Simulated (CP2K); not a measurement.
**A workflow on CH7BP− (SMILES C[BH2-]P)**

Aim: a geometry optimisation (GFN2-xTB), then a short trajectory (GFN2-xTB) of CH7BP−. 

The calculation is run with CP2K 2026.2.

3 further runs of the same task are left out: 1 that didn't finish, 2 set aside as unsound or not needed.

### Step 1. The system as given

The species is CH7BP− (10 atoms), meant as a singlet with charge -1. SMILES: `C[BH2-]P`. The shape is that of a GFN2-xTB optimisation. This is one conformer, not always the lowest. The run starts from this shape.

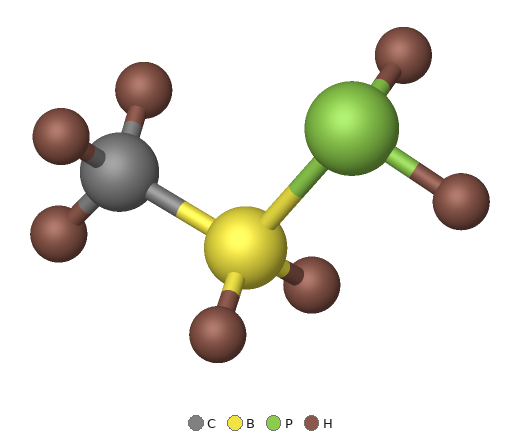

The structure, seen from a chosen angle (carbon grey, boron yellow, phosphorus green, hydrogen brown).

### Step 2. A structure relaxation at GFN2-xTB (run 1)

The input, mol.inp:

```
&GLOBAL
  PROJECT mol
  RUN_TYPE GEO_OPT
  PRINT_LEVEL LOW
&END GLOBAL

&FORCE_EVAL
  METHOD Quickstep
  &DFT
    CHARGE -1
    MULTIPLICITY 1
    &QS
      METHOD XTB
      EPS_DEFAULT 1.0E-10
      &XTB
        GFN_TYPE TBLITE
        &TBLITE
          METHOD GFN2
        &END TBLITE
        CHECK_ATOMIC_CHARGES F
      &END XTB
    &END QS
    &POISSON
      PERIODIC NONE
      POISSON_SOLVER ANALYTIC
    &END POISSON
    &SCF
      SCF_GUESS ATOMIC
      EPS_SCF 1.0E-06
      MAX_SCF 150
      ADDED_MOS 2
      &DIAGONALIZATION
        ALGORITHM STANDARD
      &END DIAGONALIZATION
      &MIXING
        METHOD DIRECT_P_MIXING
        ALPHA 0.4
      &END MIXING
      &SMEAR ON
        METHOD FERMI_DIRAC
        ELECTRONIC_TEMPERATURE [K] 300
      &END SMEAR
    &END SCF
    &PRINT
      &MOMENTS
        PERIODIC F
        REFERENCE COM
        MAX_MOMENT 1
      &END MOMENTS
      &MULLIKEN OFF
      &END MULLIKEN
      &HIRSHFELD OFF
      &END HIRSHFELD
    &END PRINT
  &END DFT
  &SUBSYS
    &CELL
      ABC [angstrom] 11.9 10.9 11.1
      PERIODIC NONE
    &END CELL
    &COORD
      C     -0.888820     0.675340    -0.759280
      B     -0.262620    -0.562590     0.111070
      P      1.204330     0.147100     1.301550
      H     -1.696100     0.332490    -1.414450
      H     -0.141770     1.152530    -1.399220
      H     -1.306730     1.458730    -0.122240
      H     -1.083890    -1.040730     0.867320
      H      0.226540    -1.418380    -0.595520
      H      1.756180    -1.071550     1.665050
      H      2.192880     0.327060     0.345730
    &END COORD
    &TOPOLOGY
      &CENTER_COORDINATES
      &END CENTER_COORDINATES
    &END TOPOLOGY
  &END SUBSYS
&END FORCE_EVAL

&MOTION
  &GEO_OPT
    OPTIMIZER BFGS
    MAX_ITER 100
    MAX_FORCE 4.5E-04
    RMS_FORCE 3.0E-04
  &END GEO_OPT
  &PRINT
    &TRAJECTORY
      &EACH
        GEO_OPT 1
      &END EACH
    &END TRAJECTORY
    &FORCES ON
      &EACH
        GEO_OPT 1
      &END EACH
    &END FORCES
    &RESTART OFF
    &END RESTART
    &RESTART_HISTORY OFF
    &END RESTART_HISTORY
  &END PRINT
&END MOTION
```

Command:

```console
$ OMP_NUM_THREADS=1 cp2k.psmp mol.inp > mol.out
```

The program printed:

```text
CP2K| version string:                                       CP2K version 2026.2
[...]
 GLOBAL| Method name                                                        CP2K
[...]
 GLOBAL| Run type                                                        GEO_OPT
[...]
                             - Atoms:                                         10
[...]
                             - Spherical basis functions:                     24
[...]
 Number of electrons:                                                         20
[...]
  *** SCF run converged in    13 steps ***
[...]
 ENERGY| Total FORCE_EVAL ( QS ) energy [hartree]             -9.658086001195361
[...]
 OPT| Step number                                                              0
[...]
 OPT| Total energy [hartree]                                       -9.6580860012
[...]
 OPT| Step number                                                              1
[...]
 OPT| Total energy [hartree]                                       -9.6580870367
[...]
 ***                    GEOMETRY OPTIMIZATION COMPLETED                      ***
[...]
  *** SCF run converged in     1 steps ***
[...]
  Fermi energy:                                                -0.03511400275145
[...]
 TB_DIPOLE| Moment [Debye]          0.78509160       1.20474276       0.23881811
 TB_DIPOLE| Derivative [a.u.]       0.00000000       0.00000000       0.00000000
 ENERGY| Total FORCE_EVAL ( QS ) energy [hartree]             -9.658087036681891
[...]
```

Wall time 0.46 s (1 thread of Arm Neoverse N1, shared host); peak memory 0.14 GiB.

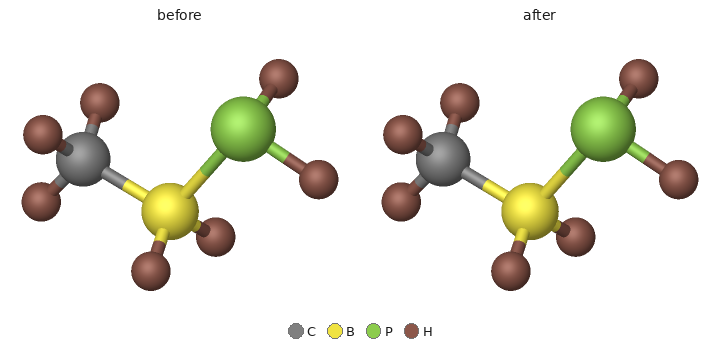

Before and after, at one scale.

After the run. Bond lengths: C1–B2 1.638 Å, B2–P3 2.019 Å, C1–H4 1.095 Å, C1–H5 1.093 Å, C1–H6 1.093 Å, B2–H7 1.215 Å, B2–H8 1.213 Å, P3–H9 1.386 Å, P3–H10 1.387 Å. Some angles: C1–B2–P3 109.0°, C1–B2–H7 111.8°, C1–B2–H8 112.3°, P3–B2–H7 105.1°, P3–B2–H8 107.3°, B2–C1–H4 111.2°, B2–C1–H5 112.3°, B2–C1–H6 112.2°, B2–P3–H9 97.8°, B2–P3–H10 99.0°.

### Step 3. A short trajectory at GFN2-xTB (NVE dynamics) (run 2)

The input, molecule.xyz:

```xyz
10

C      4.812913     6.105702     4.665448
B      5.438395     4.866887     5.534917
P      6.905150     5.576759     6.726217
H      4.005686     5.761846     4.010710
H      5.560442     6.582184     4.025330
H      4.394973     6.888768     5.302706
H      4.617951     4.389526     6.292809
H      5.928688     4.011247     4.829003
H      7.457955     4.358235     7.089356
H      7.893946     5.757095     5.770514
```

The input, calc.py:

```python
import numpy as np
from ase.io import read
from ase.calculators.cp2k import CP2K
from ase import units
from ase.md.verlet import VelocityVerlet
from ase.md.velocitydistribution import MaxwellBoltzmannDistribution, Stationary, ZeroRotation

atoms = read("molecule.xyz")
atoms.set_cell([11.9, 10.9, 11.1])
atoms.center()
template = """
&FORCE_EVAL
  METHOD QUICKSTEP
  &DFT
    CHARGE -1
    MULTIPLICITY 1
    &QS
      METHOD XTB
      EPS_DEFAULT 1.0E-10
      &XTB
        GFN_TYPE TBLITE
        &TBLITE
          METHOD GFN2
        &END TBLITE
        CHECK_ATOMIC_CHARGES F
      &END XTB
    &END QS
    &POISSON
      PERIODIC NONE
      POISSON_SOLVER ANALYTIC
    &END POISSON
    &SCF
      SCF_GUESS ATOMIC
      EPS_SCF 1.0E-06
      MAX_SCF 150
      ADDED_MOS 2
      &DIAGONALIZATION
        ALGORITHM STANDARD
      &END DIAGONALIZATION
      &MIXING
        METHOD DIRECT_P_MIXING
        ALPHA 0.4
      &END MIXING
      &SMEAR ON
        METHOD FERMI_DIRAC
        ELECTRONIC_TEMPERATURE [K] 300
      &END SMEAR
    &END SCF
    &PRINT
      &MOMENTS
        PERIODIC F
        REFERENCE COM
        MAX_MOMENT 1
      &END MOMENTS
      &MULLIKEN OFF
      &END MULLIKEN
      &HIRSHFELD OFF
      &END HIRSHFELD
    &END PRINT
  &END DFT
  &SUBSYS
  &END SUBSYS
&END FORCE_EVAL
"""
cp2k = CP2K(command="cp2k.psmp -s", label="molecule", inp=template, basis_set=None, basis_set_file=None, potential_file=None, pseudo_potential=None, xc=None, cutoff=None, max_scf=None, charge=None, uks=False,
            force_eval_method=None, print_level="LOW", poisson_solver=None, stress_tensor=False)
atoms.calc = cp2k
MaxwellBoltzmannDistribution(atoms, temperature_K=300, rng=np.random.default_rng(6598))
Stationary(atoms)
ZeroRotation(atoms)
dyn = VelocityVerlet(atoms, timestep=0.5 * units.fs, trajectory="md.traj")
def report():
    print(f"{dyn.nsteps:4d} {atoms.get_potential_energy():16.6f} {atoms.get_kinetic_energy():10.6f} {atoms.get_temperature():8.1f}")
dyn.attach(report)
print("step   Epot/eV   Ekin/eV   T/K")
dyn.run(50)
```

Command:

```console
$ OMP_NUM_THREADS=1 python calc.py
```

The program printed, shortened:

```text
calc.py:68: DeprecationWarning: Use thermalize_momenta
  MaxwellBoltzmannDistribution(atoms, temperature_K=300, rng=np.random.default_rng(6598))
step   Epot/eV   Ekin/eV   T/K
   0      -262.809914   0.286282    221.5
   1      -262.802761   0.279153    216.0
   2      -262.782672   0.259324    200.6
   3      -262.754052   0.231156    178.8
   4      -262.724159   0.201758    156.1
   5      -262.700769   0.178705    138.3
   6      -262.689136   0.167111    129.3
   7      -262.689912   0.167640    129.7
   8      -262.699316   0.176656    136.7
   9      -262.711272   0.188259    145.6
  10      -262.720083   0.196865    152.3
  11      -262.722240   0.198993    153.9
  12      -262.716934   0.193796    149.9
  13      -262.705570   0.182618    141.3
  14      -262.690853   0.168106    130.1
  15      -262.675876   0.153311    118.6
  16      -262.663406   0.140969    109.1
  17      -262.655413   0.133035    102.9
  18      -262.652814   0.130424    100.9
  19      -262.655391   0.132919    102.8
  20      -262.661847   0.139237    107.7
  21      -262.670039   0.147262    113.9
  22      -262.677426   0.154495    119.5
  23      -262.681759   0.158743    122.8
  24      -262.681945   0.158967    123.0
  25      -262.678796   0.155989    120.7
  26      -262.675140   0.152578    118.0
[... 11 lines of this table left out ...]
  38      -262.630891   0.108711     84.1
  39      -262.627205   0.105025     81.3
  40      -262.632442   0.110156     85.2
  41      -262.644925   0.122458     94.7
  42      -262.661736   0.139041    107.6
  43      -262.679201   0.156262    120.9
  44      -262.693406   0.170240    131.7
  45      -262.700802   0.177476    137.3
  46      -262.698997   0.175636    135.9
  47      -262.687661   0.164440    127.2
  48      -262.669208   0.146300    113.2
  49      -262.648691   0.126185     97.6
  50      -262.632428   0.110257     85.3
```

molecule.out, shortened:

```text
CP2K| version string:                                       CP2K version 2026.2
[...]
 GLOBAL| Method name                                                        CP2K
[...]
 GLOBAL| Run type                                                   ENERGY_FORCE
[...]
 *** WARNING in qs_kind_types.F:2330 :: Information provided in the input ***
[... 92 lines left out ...]
 TB_DIPOLE| Dipole type                                             non-periodic
[...]
  *** SCF run converged in     9 steps ***
[...]
  Fermi energy:                                                -0.03865125259463
[...]
 TB_DIPOLE| Moment [Debye]          0.75844631       1.12801580       0.61527055
 TB_DIPOLE| Derivative [a.u.]       0.00000000       0.00000000       0.00000000
 ENERGY| Total FORCE_EVAL ( QS ) energy [hartree]             -9.654022637925079
[...]
```

Run time: 3.3 s. Hardware: 1 thread of Arm Neoverse N1, shared host; peak memory 0.14 GiB.

Step by step:

```
step  potential energy change (eV)  largest force (eV/Å)  temperature (K)
   0                        0.0000                0.0075              221
   3                        0.0559                1.5158              179
   6                        0.1208                2.0556              129
   9                        0.0986                1.6030              146
  12                        0.0930                1.3325              150
  15                        0.1340                1.4647              119
  18                        0.1571                1.4634              101
  21                        0.1399                1.3562              114
  24                        0.1280                1.2609              123
  27                        0.1351                1.7711              118
  30                        0.1013                1.4544              144
  33                        0.0881                0.9097              154
  36                        0.1468                1.1992              109
  39                        0.1827                1.5612               81
  42                        0.1482                1.3476              108
  45                        0.1091                1.3188              137
  48                        0.1407                1.5110              113
  50                        0.1775                1.8571               85
```

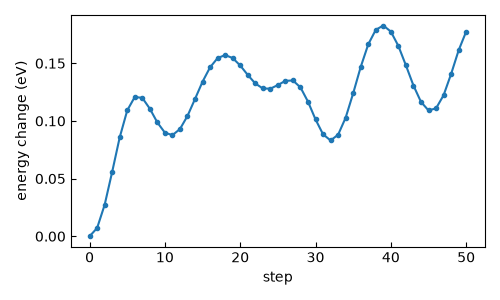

Energy along the run.

### Step 4. Results

| quantity | value |
| --- | --- |
| run 1, GFN2-xTB: total energy at the end | -9.65809 Eh |
| run 2, GFN2-xTB: potential energy of the last frame | -9.65156 Eh |

The optimisation (run 1, GFN2-xTB) took 1 steps and changed the energy by -0.000 eV. The run spans only 25 fs, so it is not equilibrated: the temperature averages 119 K over its second half, against 221 K at the start, as kinetic energy flows into the vibrations of a start near a minimum.
